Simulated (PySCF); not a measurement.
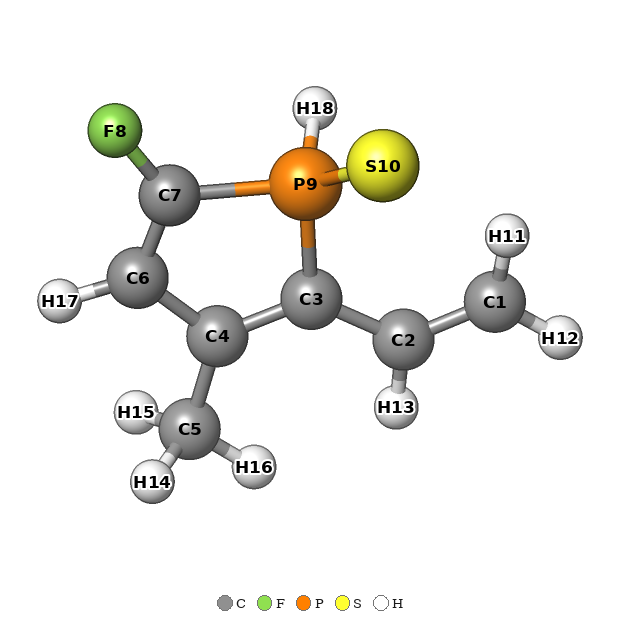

The computed structure is the end point of a PBE0-D3(BJ)/def2-SVP optimisation. No frequency run is at hand to confirm it as a minimum.

> Describe the coordination of atom 1.

C1 has 3 neighbours (C2 at 1.34, H11 at 1.09, H12 at 1.09 Å); the arrangement is trigonal planar.

> How are the neighbours of atom 3 arranged?

C3 has 3 neighbours (C2 at 1.45, C4 at 1.37, P9 at 1.83 Å); the arrangement is trigonal planar.

> What is the geometry at C4?

C4 has 3 neighbours (C3 at 1.37, C5 at 1.49, C6 at 1.47 Å); the arrangement is trigonal planar.

> How are the neighbours of atom 5 arranged?

C5 has 4 neighbours (C4 at 1.49, H14 at 1.10, H15 at 1.10, H16 at 1.10 Å); the arrangement is tetrahedral.

> Which bond is the longest?

P9–S10, 1.938 Å.

> What is the dihedral angle C4–C3–P9–C7?

0° in size, that is syn (eclipsed).

Run time: the PBE0-D3(BJ)/def2-SVP geometry optimisation behind this (18 atoms in its input) took 2.5 min of wall time on one thread of Intel Xeon Platinum 8488C, with a peak memory of 0.9 GiB. The host was shared with other jobs, which can slow a run.
